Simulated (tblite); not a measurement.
**Geometry relaxation, with input and output: BN2H5**

The run: geometry relaxation of BN2H5 (diaminoborane). Method and program: GFN2-xTB geometry optimisation, gas phase (tblite 0.8.0).

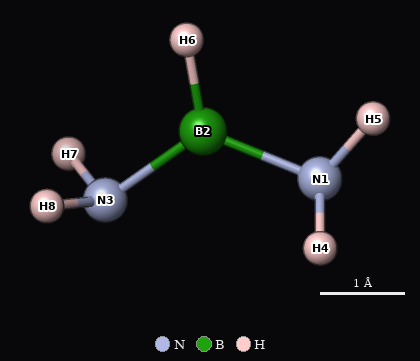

The structure as given in the input (ball-and-stick view, seen at a tilt; atoms are numbered from 1 in the order of the input). Bond lengths as drawn: B–H 1.18 Å, B–N 1.51 to 1.53 Å and H–N 1.03 to 1.06 Å.

Summary:

```tsv
quantity	value
outcome	converged
total energy	−263.0939 eV
hardware	1 CPU thread, shared host
peak memory	0.18 GiB
```

Input:
```
{"job": {"xc": "GFN2-xTB", "basis": "xTB", "kind": "relax"}, "charge": 0, "multiplicity": 1}
N     -1.377800    -0.292700    -0.149800
B     -0.013100     0.185600     0.280400
N      1.244100    -0.530700    -0.220900
H     -1.445700    -0.132600    -1.189700
H     -2.088300     0.346300     0.298300
H      0.093700     1.089800     1.036600
H      1.764500    -0.857200     0.608800
H      1.831700     0.200900    -0.688200
```

The first line tells a small driver script what to run in tblite; the rest is the geometry in Å.

Launched with:
```bash
OMP_NUM_THREADS=1 python <driver script> task.json out
```

Output:
```
step      E/eV     max force
  0    -261.59679    3.156
  1    -261.84795    2.161
  2    -262.01095    1.326
  3    -262.07274    1.091
  4    -262.19864    1.604
  5    -262.26183    1.351
  6    -262.36138    1.435
  7    -262.38281    1.090
  8    -262.41069    0.437
  9    -262.42747    0.482
 10    -262.45195    0.554
 11    -262.47018    0.287
 12    -262.48213    0.333
 13    -262.49331    0.426
 14    -262.51110    0.452
 15    -262.52578    0.447
 16    -262.53768    0.311
 17    -262.54489    0.321
 18    -262.55862    0.500
 19    -262.58992    0.879
 20    -262.62701    1.755
 21    -262.68312    1.177
 22    -262.74238    1.884
 23    -262.77978    1.679
 24    -262.84431    0.688
 25    -262.86721    0.754
 26    -262.89566    0.588
 27    -262.92877    0.903
 28    -262.96265    0.762
 29    -262.98991    0.555
 30    -263.02390    0.580
 31    -263.04474    0.964
 32    -263.05385    0.485
 33    -263.06389    0.327
 34    -263.06943    0.281
 35    -263.07860    0.182
 36    -263.08243    0.201
 37    -263.08668    0.174
 38    -263.08937    0.158
 39    -263.09115    0.109
 40    -263.09207    0.093
 41    -263.09275    0.068
 42    -263.09312    0.057
 43    -263.09335    0.049
 44    -263.09355    0.045
 45    -263.09369    0.044
 46    -263.09378    0.046
 47    -263.09385    0.035
 48    -263.09385    0.035
 49    -263.09387    0.017
 50    -263.09388    0.010
 51    -263.09389    0.008
 52    -263.09390    0.009
 53    -263.09390    0.009
 54    -263.09391    0.011
 55    -263.09392    0.010
 56    -263.09393    0.011
 57    -263.09394    0.008
 58    -263.09394    0.007
 59    -263.09395    0.005
 60    -263.09395    0.003
```

Trajectory as extended XYZ (Å, eV, eV/Å), 12 frames, from step=0 to step=60:
```
8
Properties=species:S:1:pos:R:3:forces:R:3 step=0 energy=-261.59679
N    -1.3778   -0.2927   -0.1498    1.2140   2.8850  -0.4070
B    -0.0131    0.1856    0.2804   -0.5080  -1.4460  -0.7900
N     1.2441   -0.5307   -0.2209   -0.5820   1.4370   0.3440
H    -1.4457   -0.1326   -1.1897   -0.0800  -0.8970   1.5000
H    -2.0883    0.3463    0.2983    0.7390  -1.0970  -0.6990
H     0.0937    1.0898    1.0366   -0.1110  -0.1860   0.1460
H     1.7645   -0.8572    0.6088   -0.2230   0.2750  -0.7000
H     1.8317    0.2009   -0.6882   -0.4490  -0.9720   0.6060
8
Properties=species:S:1:pos:R:3:forces:R:3 step=5 energy=-262.26183
N    -1.2525   -0.0258   -0.2101   -0.3000   0.1730  -0.3630
B     0.0155    0.1976    0.3133   -0.7190  -0.0760  -0.7110
N     1.1788   -0.4828   -0.2197    0.4840  -0.1440  -0.2440
H    -1.4735   -0.3149   -1.1530    0.2230  -0.4730   0.3350
H    -2.0764    0.2963    0.2725    0.0640   0.1970  -0.1160
H     0.0695    1.0223    1.0994    0.1490   0.4830   1.2530
H     1.7314   -0.8364    0.5473    0.0830  -0.2580   0.2130
H     1.8163    0.1531   -0.6743    0.0160   0.0980  -0.3680
8
Properties=species:S:1:pos:R:3:forces:R:3 step=10 energy=-262.45195
N    -1.2426    0.1012   -0.2822   -0.2170  -0.4280  -0.1900
B     0.0050    0.2616    0.3013   -0.0670  -0.0540   0.0070
N     1.1721   -0.4546   -0.2238    0.1120   0.0590  -0.0490
H    -1.4454   -0.4774   -1.0961    0.2840   0.2370   0.4120
H    -2.0776    0.3267    0.2324   -0.0160   0.2500  -0.2010
H     0.0674    0.9666    1.2454   -0.0380  -0.0600   0.1950
H     1.7185   -0.8544    0.5314    0.0000   0.0670   0.0050
H     1.8116    0.1398   -0.7330   -0.0580  -0.0690  -0.1800
8
Properties=species:S:1:pos:R:3:forces:R:3 step=16 energy=-262.53768
N    -1.2433    0.0634   -0.2296    0.1350   0.0070  -0.1620
B    -0.0008    0.2596    0.3551   -0.0770   0.0210   0.0100
N     1.1663   -0.4013   -0.2249   -0.1590  -0.1080   0.2290
H    -1.3436   -0.5428   -1.0271   -0.0730   0.1200  -0.0570
H    -2.1066    0.4720    0.0864    0.0730  -0.0610  -0.0110
H     0.0322    0.8685    1.3688    0.0520  -0.0300   0.0360
H     1.7317   -0.7969    0.5121    0.2910   0.1080  -0.0110
H     1.7731    0.0868   -0.8653   -0.2430  -0.0560  -0.0340
8
Properties=species:S:1:pos:R:3:forces:R:3 step=21 energy=-262.68312
N    -1.1924    0.0883   -0.2636   -0.1830  -0.0550  -0.2210
B    -0.0159    0.2064    0.4704    0.1650  -0.2420  -0.4130
N     1.1287   -0.4686   -0.1166    0.9700   0.6640  -0.0580
H    -1.3150   -0.5041   -1.0737    0.3950   0.1280   0.1110
H    -2.0583    0.5316   -0.0454   -0.2900   0.2520   0.3220
H     0.0095    0.8068    1.4905   -0.0640  -0.2410  -0.1030
H     1.9417   -0.6132    0.4822   -0.3620   0.0930   0.0020
H     1.5107   -0.0378   -0.9682   -0.6290  -0.6000   0.3580
8
Properties=species:S:1:pos:R:3:forces:R:3 step=27 energy=-262.92877
N    -1.1691    0.1315   -0.2669   -0.0750  -0.3080  -0.4080
B    -0.0184    0.1547    0.5325   -0.1150   0.3280   0.0970
N     1.1760   -0.2991   -0.0335   -0.0320  -0.0340  -0.8710
H    -1.1690   -0.4760   -1.0747   -0.1070   0.3590  -0.0460
H    -2.0202    0.6541   -0.1637    0.0720  -0.1710   0.2260
H    -0.0507    0.5958    1.6048   -0.0080   0.0770   0.3500
H     2.0589   -0.3995    0.4326   -0.0490   0.0590  -0.1360
H     1.2015   -0.3521   -1.0558    0.3140  -0.3100   0.7880
8
Properties=species:S:1:pos:R:3:forces:R:3 step=32 energy=-263.05385
N    -1.1735    0.0721   -0.2795   -0.3880   0.1730  -0.0780
B    -0.0214    0.1621    0.5119    0.0560   0.1740  -0.1760
N     1.1953   -0.2151   -0.0614    0.0950  -0.2980  -0.2710
H    -1.1899   -0.2597   -1.2386   -0.0210   0.1970   0.4430
H    -2.0107    0.5523    0.0121    0.0050  -0.2680  -0.2380
H    -0.0820    0.6198    1.5900    0.0350  -0.0910  -0.0200
H     2.0599   -0.3060    0.4297    0.1810   0.0310   0.1390
H     1.2314   -0.6161   -0.9887    0.0360   0.0810   0.1990
8
Properties=species:S:1:pos:R:3:forces:R:3 step=38 energy=-263.08937
N    -1.1839    0.1171   -0.2807   -0.1100   0.1130  -0.0140
B    -0.0070    0.2003    0.4771   -0.0510  -0.0920  -0.0090
N     1.2070   -0.2526   -0.0600   -0.0140  -0.0510  -0.0560
H    -1.2209   -0.2109   -1.2292    0.0650  -0.0390  -0.0360
H    -2.0679    0.4801    0.0296    0.0680  -0.0310   0.0300
H    -0.0655    0.6242    1.5682    0.0820   0.0120  -0.0040
H     2.0679   -0.2993    0.4537   -0.0380   0.0440  -0.0050
H     1.2793   -0.6495   -0.9832   -0.0020   0.0440   0.0950
8
Properties=species:S:1:pos:R:3:forces:R:3 step=43 energy=-263.09335
N    -1.1826    0.1534   -0.2954    0.0290  -0.0330  -0.0100
B    -0.0122    0.1951    0.4748    0.0190  -0.0020  -0.0130
N     1.2001   -0.2679   -0.0563    0.0010  -0.0180   0.0390
H    -1.2191   -0.2141   -1.2304    0.0080   0.0120   0.0080
H    -2.0750    0.4603    0.0416   -0.0260   0.0190   0.0020
H    -0.0492    0.6254    1.5642    0.0110  -0.0010   0.0080
H     2.0629   -0.2871    0.4561   -0.0400   0.0260  -0.0110
H     1.2841   -0.6557   -0.9792   -0.0020  -0.0030  -0.0240
8
Properties=species:S:1:pos:R:3:forces:R:3 step=49 energy=-263.09387
N    -1.1833    0.1475   -0.2924    0.0130  -0.0040   0.0030
B    -0.0126    0.1920    0.4777   -0.0130   0.0040  -0.0110
N     1.1965   -0.2766   -0.0540   -0.0060   0.0000   0.0110
H    -1.2137   -0.2141   -1.2296    0.0010   0.0030   0.0010
H    -2.0753    0.4675    0.0349   -0.0010   0.0040   0.0040
H    -0.0450    0.6241    1.5668   -0.0010  -0.0060   0.0000
H     2.0611   -0.2787    0.4541   -0.0010   0.0050  -0.0110
H     1.2813   -0.6524   -0.9821    0.0080  -0.0070   0.0010
8
Properties=species:S:1:pos:R:3:forces:R:3 step=54 energy=-263.09391
N    -1.1835    0.1471   -0.2923   -0.0010   0.0010   0.0000
B    -0.0131    0.1926    0.4772    0.0000  -0.0070  -0.0010
N     1.1958   -0.2774   -0.0534    0.0040  -0.0020  -0.0020
H    -1.2136   -0.2135   -1.2299   -0.0030   0.0040   0.0020
H    -2.0750    0.4683    0.0355    0.0010   0.0000  -0.0030
H    -0.0454    0.6229    1.5669   -0.0010   0.0010   0.0030
H     2.0614   -0.2770    0.4526    0.0040   0.0080   0.0060
H     1.2825   -0.6537   -0.9811   -0.0040  -0.0050  -0.0050
8
Properties=species:S:1:pos:R:3:forces:R:3 step=60 energy=-263.09395
N    -1.1837    0.1472   -0.2922   -0.0020   0.0000  -0.0020
B    -0.0131    0.1909    0.4772    0.0010  -0.0010   0.0010
N     1.1961   -0.2791   -0.0532   -0.0010   0.0010   0.0000
H    -1.2147   -0.2114   -1.2304    0.0000   0.0000  -0.0030
H    -2.0748    0.4696    0.0355    0.0000   0.0000   0.0020
H    -0.0461    0.6212    1.5669    0.0020   0.0000   0.0000
H     2.0623   -0.2718    0.4519    0.0000   0.0000  -0.0010
H     1.2830   -0.6571   -0.9803    0.0000   0.0000   0.0020
```

Run time: the GFN2-xTB geometry optimisation behind this (8 atoms in its input) took 0.15 s (wall time) on one thread of Intel Xeon 6975P-C. The machine was shared with other jobs.
